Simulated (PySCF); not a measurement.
**Run report: H2SeSO2, interaction-energy calculation**

- system: H2SeSO2
- method: MP2/aug-cc-pVTZ interaction energy, counterpoise and uncorrected, gas phase (PySCF 2.14.0)

The geometry comes from this level: PBE0-D3(BJ)/def2-SVPD.

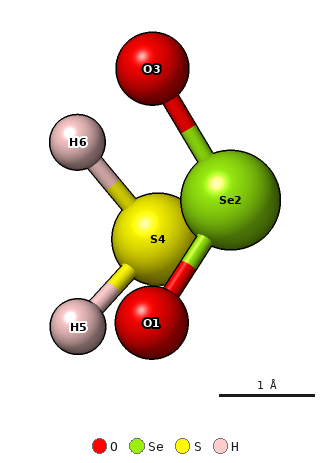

**Figure 1.** The structure (ball-and-stick view, seen at an oblique angle; atoms are numbered from 1 in the order of the input). Bond lengths as drawn: H–S 1.35 Å and O–Se 1.61 Å.

Input file:
```
{"job": {"kind": "inter", "xc": "MP2", "basis": "aug-cc-pVTZ"}, "charge": 0, "multiplicity": 1, "parts": [{"atoms": "0-2", "charge": 0, "multiplicity": 1}, {"atoms": "3-5", "charge": 0, "multiplicity": 1}]}
O     -1.057219    -1.354256     0.062148
Se     0.436788    -0.777976    -0.138047
O      0.493889     0.581740    -1.005809
S      0.991871    -2.546937    -2.547227
H     -0.330738    -2.810913    -2.451066
H      0.779244    -1.394620    -3.222146
```

The first line tells a small driver script what to run in PySCF; the rest is the geometry in Å.

Launch command:
```bash
OMP_NUM_THREADS=1 python <driver script> task.json out
```

The program's output:
```
part 1, own basis, geometry of the cluster
final grid: 35496 points
cycle   1  E = -2549.4061121785  dE = -4.310e-01  |g| = 8.711e-01  |ddm| = 3.205e+00
cycle   2  E = -2549.4430308187  dE = -3.692e-02  |g| = 8.401e-01  |ddm| = 1.617e+00
cycle   3  E = -2549.5668034407  dE = -1.238e-01  |g| = 5.287e-02  |ddm| = 7.408e-01
cycle   4  E = -2549.5679605438  dE = -1.157e-03  |g| = 1.982e-02  |ddm| = 1.073e-01
cycle   5  E = -2549.5681860860  dE = -2.255e-04  |g| = 6.697e-03  |ddm| = 4.333e-02
cycle   6  E = -2549.5682209256  dE = -3.484e-05  |g| = 2.714e-03  |ddm| = 1.710e-02
cycle   7  E = -2549.5682270032  dE = -6.078e-06  |g| = 8.973e-04  |ddm| = 8.112e-03
cycle   8  E = -2549.5682273500  dE = -3.467e-07  |g| = 5.693e-04  |ddm| = 2.031e-03
cycle   9  E = -2549.5682274291  dE = -7.911e-08  |g| = 8.583e-05  |ddm| = 7.651e-04
cycle  10  E = -2549.5682274332  dE = -4.114e-09  |g| = 2.149e-05  |ddm| = 2.160e-04
[... 41 cycles left out ...]
cycle  12  E = -2948.2842704800  dE = -4.175e-10  |g| = 6.175e-06  |ddm| = 9.331e-05
converged SCF energy = -2948.2842704800

part 1 in the basis of the cluster
final grid: 7488 points
cycle   1  E = -2549.5683773060  dE = -1.482e-04  |g| = 2.415e-03  |ddm| = 2.076e-01
cycle   2  E = -2549.5683795203  dE = -2.214e-06  |g| = 3.992e-04  |ddm| = 2.233e-02
cycle   3  E = -2549.5683795848  dE = -6.454e-08  |g| = 1.426e-04  |ddm| = 3.736e-03
cycle   4  E = -2549.5683795874  dE = -2.557e-09  |g| = 3.906e-05  |ddm| = 3.479e-04
cycle   5  E = -2549.5683795877  dE = -3.347e-10  |g| = 1.419e-05  |ddm| = 9.184e-05
converged SCF energy = -2549.5683795877

part 2 in the basis of the cluster
final grid: 7488 points
cycle   1  E = -398.7135001271  dE = -6.253e-05  |g| = 1.653e-03  |ddm| = 1.612e-01
cycle   2  E = -398.7135013804  dE = -1.253e-06  |g| = 2.772e-04  |ddm| = 2.149e-02
cycle   3  E = -398.7135014275  dE = -4.711e-08  |g| = 2.809e-05  |ddm| = 3.993e-03
cycle   4  E = -398.7135014281  dE = -6.266e-10  |g| = 5.533e-06  |ddm| = 2.485e-04
converged SCF energy = -398.7135014281

Interaction energy (kcal/mol)
  counterpoise       -2.558
  uncorrected        -4.014
  dispersion part     0.000
  deformation        -0.080
  binding            -2.638

Decomposition of the uncorrected value (kcal/mol)
  electrostatic     -15.806
  Pauli              24.117
  orbital            -9.945
  dispersion          0.000
  correlation        -2.380

Charge of each part in the cluster: -0.071 0.071
```

Summary:

| quantity | value |
| --- | --- |
| outcome | converged |
| total energy | −2949.236778 hartree |
| interaction energy, counterpoise-corrected | −2.56 kcal/mol |
| HOMO | −11.19 eV |
| LUMO | −0.32 eV |
| dipole moment | 2.95 D |
| hardware | 1 CPU thread, shared host |
| wall time | 20 s |
| peak memory | 0.5 GiB |

Hardware: one thread of Intel Xeon Platinum 8259CL. The machine was shared with other jobs.
